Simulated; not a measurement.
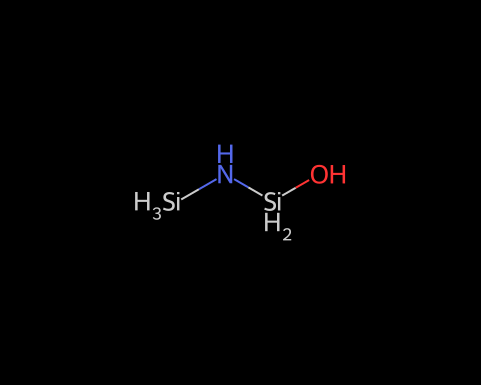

Give its SMILES.

O[SiH2]N[SiH3]

Give the formula, hydrogens included.

H7NOSi2.

An optimisation with PBE0-D4/def2-TZVP gave a structure of which point group?

C1. Other conformers may differ.

The parts below concern this one geometry. Atoms keep their numbers from picture to picture. Computed geometry: PBE0-D4/def2-TZVP optimisation.

## Levels of theory compared

Program: an electronic-structure code.

At this fixed geometry, give HOMO–LUMO gap (eV) at these levels: B3LYP-D4/def2-TZVPP; B97M-V/def2-TZVPP; BLYP-D4/def2-TZVPP; CAM-B3LYP-D4/def2-TZVPP; HSE06 (plane-wave form)-D4/def2-TZVPP; PBE-D4/def2-TZVPP; PBE0-D4/def2-TZVPP; r2SCANh-D4/def2-TZVPP; revPBE-D4/def2-TZVPP; ωB97M-V/def2-QZVPP; ωB97M-V/def2-SVP; ωB97M-V/def2-TZVPP.

| level | HOMO–LUMO gap (eV) |
| --- | --- |
| B3LYP-D4/def2-TZVPP | 7.44 |
| B97M-V/def2-TZVPP | 6.31 |
| BLYP-D4/def2-TZVPP | 5.69 |
| CAM-B3LYP-D4/def2-TZVPP | 10.20 |
| HSE06 (plane-wave form)-D4/def2-TZVPP | 7.14 |
| PBE-D4/def2-TZVPP | 5.72 |
| PBE0-D4/def2-TZVPP | 7.91 |
| r2SCANh-D4/def2-TZVPP | 7.26 |
| revPBE-D4/def2-TZVPP | 5.77 |
| ωB97M-V/def2-QZVPP | 11.34 |
| ωB97M-V/def2-SVP | 12.47 |
| ωB97M-V/def2-TZVPP | 11.77 |

## Vibrations

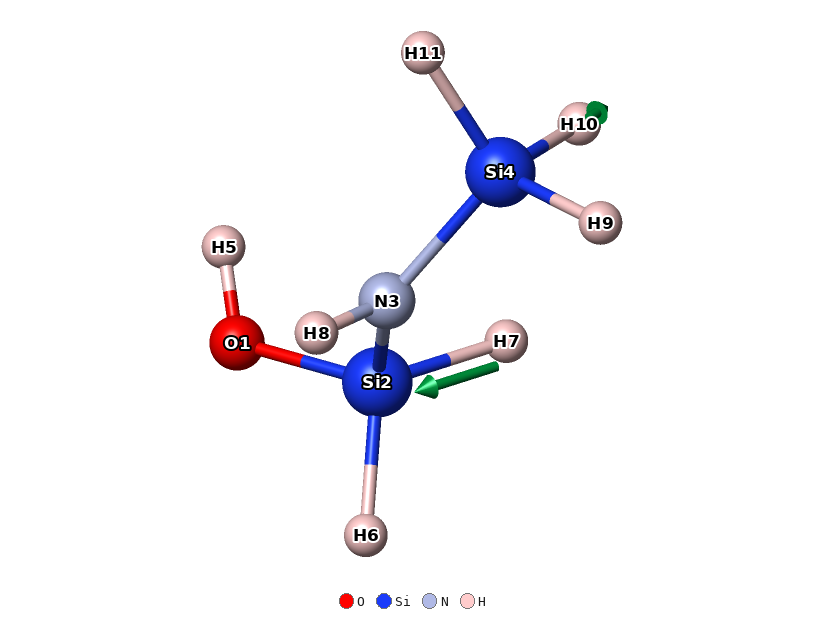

The arrows show one normal mode. Harmonic vibrations computed with RKS PBE0-D4/def2-TZVP at a stationary point of the same level.

What kind of motion is it?

Mostly Si–H stretching.

Estimate its harmonic wavenumber.

2223 cm⁻¹; it is mode 23 of 27 counted from the lowest.

## Charges

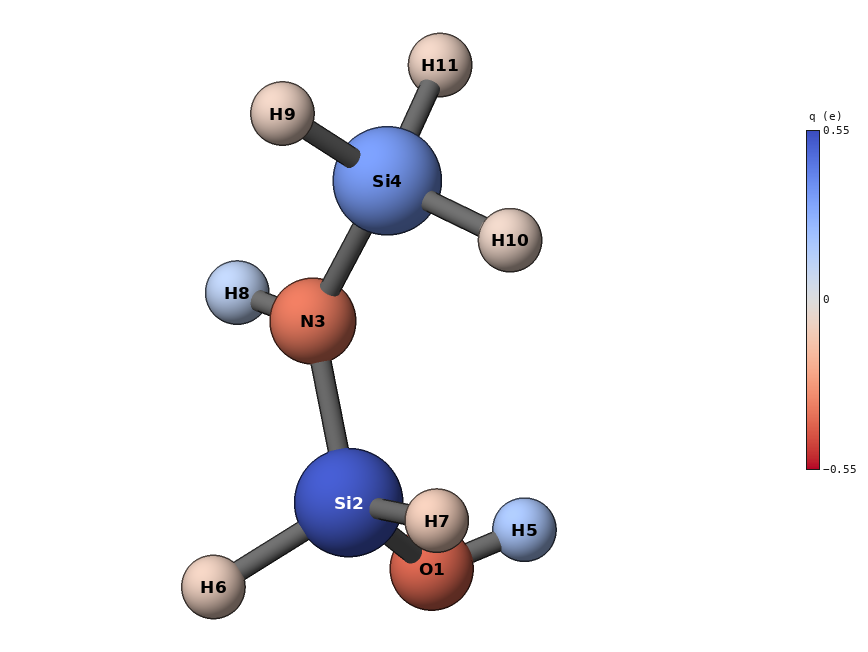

Atoms are coloured by their Mulliken charges. Method: RKS B3LYP-D4/def2-TZVPP.

List the Mulliken charges.

| atom | value (e) |
| --- | --- |
| O1 | −0.39 |
| Si2 | 0.51 |
| N3 | −0.35 |
| Si4 | 0.34 |
| H5 | 0.18 |
| H6 | −0.09 |
| H7 | −0.10 |
| H8 | 0.11 |
| H9 | −0.08 |
| H10 | −0.07 |
| H11 | −0.08 |

Mulliken values depend strongly on the basis set and can even reverse the polarity of a bond.

Cost: 14 timed runs behind this (inputs of 11 atoms) took 1.2 to 74 s of wall time each (median 2.3 s), on 4 threads of Intel Xeon Platinum 8488C. For example: revPBE-D4/def2-TZVPP single point, 1.2 s; PBE-D4/def2-TZVPP single point, 1.5 s; CAM-B3LYP-D4/def2-TZVPP single point, 2 s; r2SCANh-D4/def2-TZVPP single point, 2.7 s; wB97M-V/def2-QZVPP single point, 10 s; PBE0-D4/def2-TZVP vibrational analysis, 74 s. Launch command: `dft run in.yaml --threads 4 --pin off --events-out ev --progress --plain --max-ram 10444MiB`. The times give a sense of scale, and aren't a controlled comparison. The hosts were shared with other jobs. The program was a development build.
